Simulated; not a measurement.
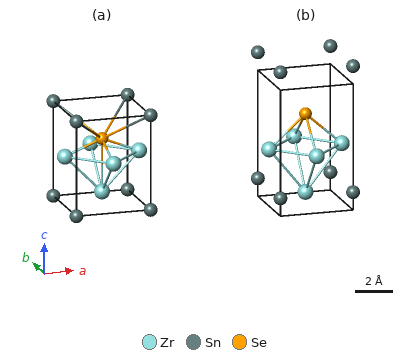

The structure of a crystal of Zr3SnSe (a generated structure, set up in P4mm) (coarse preliminary run) before (left) and after (right) a relaxation, at one scale.

A ball-and-stick model of the cell of the calculation, seen slightly off an axis.

These are results of DFT PBE, scalar-relativistic, plane waves, PAW, not measurements.

Input
```yaml
crystal:
  lattice:
    - [4.29680504, 0.0, 0.0]
    - [0.0, 4.29680504, 0.0]
    - [0.0, 0.0, 5.44618053]
  atoms:
    - { symbol: Zr, position: [0.5, 0.5, 0.1201] }
    - { symbol: Zr, position: [0.0, 0.5, 0.52090001] }
    - { symbol: Zr, position: [0.5, 0.0, 0.52090001] }
    - { symbol: Sn, position: [0.0, 0.0, 0.0] }
    - { symbol: Se, position: [0.5, 0.5, 0.68000001] }
basis:
  ecutwfc: 420
kpoints:
  mp_grid: { grid: [4, 4, 4] }
hamiltonian:
  xc: pbe
scf:
  occupations: { method: gaussian, width: 0.1 }
  lower_state_search: "off"
output:
  forces: true
  stress: true
  eigenvalues: true
relax:
  adjacent_minimum: "off"
  f_tol: 0.04
  max_steps: 70
  cell: { stress_tol: 0.4 }
```

Command:
```bash
dft run input.yaml --threads 1 --pin off --max-ram 2560MiB --backend cpu --events-out ev --progress --plain --runs-dir out
```

### Describe what moved and what it gained.

The largest move relative to the cell is that of Sn4, 1.03 Å along +c. By element the largest moves are Sn 1.03 Å, Zr 0.51 Å, Se 0.22 Å. The drawn cell changes as follows: a = b 4.297 → 4.205 Å (−2.1 %), c 5.446 → 7.251 Å (+33.1 %); the volume changes by +27.5 %. Some distances before and after: Zr1–Se5 3.049 → 4.500 Å, Sn4–Se5 3.503 → 4.319 Å, Zr2–Se5 2.317 → 2.819 Å, Zr2–Sn4 3.559 → 3.072 Å. Among the angles between lasting bonds that change: Zr2–Se5–Zr2 136.1° → 96.5°, Zr1–Se5–Zr2 112.0° → 131.8°, Zr2–Se5–Zr3 82.0° → 63.7°. The space group stays P4mm (No. 99). After 14 accepted moves (17 points after the start) the energy has fallen by 858 meV per atom. Largest force component: 3.9 eV/Å at the start, 0.014 eV/Å at the end. Pressure: 30.96 GPa at the start and 0.01 GPa at the end. The line search rejected the trial step at point 9 of the run, counted from 0. At 2 points the geometry stayed and the basis and grid were re-selected for the new cell (energy shift of 22.6 meV per atom at most each time).

The PBE cell relaxation behind this (5 atoms in its input) needed 3.8 min of wall time on one thread of Intel Xeon at 2.7 GHz, with a peak memory of 0.44 GiB. The host was shared, and the program was a development build.
